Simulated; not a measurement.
# Be3C: the cost of one run

Program: an electronic-structure code. Level of theory: DFT PBE, scalar-relativistic, plane waves, PAW. These are calculated values, not measurements.

4 further runs of the same task are left out: 1 that didn't finish, 3 set aside as unsound or not needed.

**1. The starting structure**

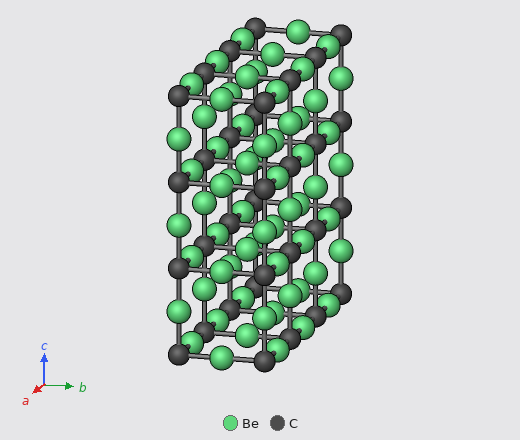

The starting structure, seen slightly off an axis (beryllium green, carbon dark grey). 3×1×3 cells are drawn. Atoms on the faces are drawn again on the opposite ones.

As a file:

```
Be C
1.0
     3.37074    0.00000    0.00000
     0.00000    3.37074    0.00000
     0.00000    0.00000    3.37074
Be C
3 1
Direct
  0.50000 0.00000 0.00000
  0.00000 0.50000 0.00000
  0.00000 0.00000 0.50000
  0.00000 0.00000 0.00000
```

This is candidate A: ReO3 type (Pm-3m, No. 221).

(A quick probe on a coarse mesh, which set the mesh and smearing, is not shown.)

**3. Coarse relaxation (candidate A)**

The input, input.yaml:

```yaml
crystal:
  lattice:
    - [3.3707432108, 0.0, 0.0]
    - [0.0, 3.3707432108, 0.0]
    - [0.0, 0.0, 3.3707432108]
  atoms:
    - { symbol: Be, position: [0.5, 0.0, 0.0] }
    - { symbol: Be, position: [0.0, 0.5, 0.0] }
    - { symbol: Be, position: [0.0, 0.0, 0.5] }
    - { symbol: C, position: [0.0, 0.0, 0.0] }
basis:
  ecutwfc: 420
kpoints:
  mp_grid: { grid: [6, 6, 6] }
hamiltonian:
  xc: pbe
scf:
  occupations: { method: gaussian, width: 0.1 }
  lower_state_search: "off"
output:
  forces: true
  stress: true
  eigenvalues: true
relax:
  adjacent_minimum: "off"
  f_tol: 0.04
  max_steps: 70
  cell: { stress_tol: 0.4 }
```

Run with:

```
> dft run input.yaml --threads 1 --pin off --max-ram 2560MiB --backend cpu --events-out ev --progress --plain --runs-dir out
```

**Question.** How long does this run take on 1 thread of Intel Xeon 6975P-C (Granite Rapids), shared host, and how much memory does it need?

About 1.6 s, with a peak of 0.3 GiB.
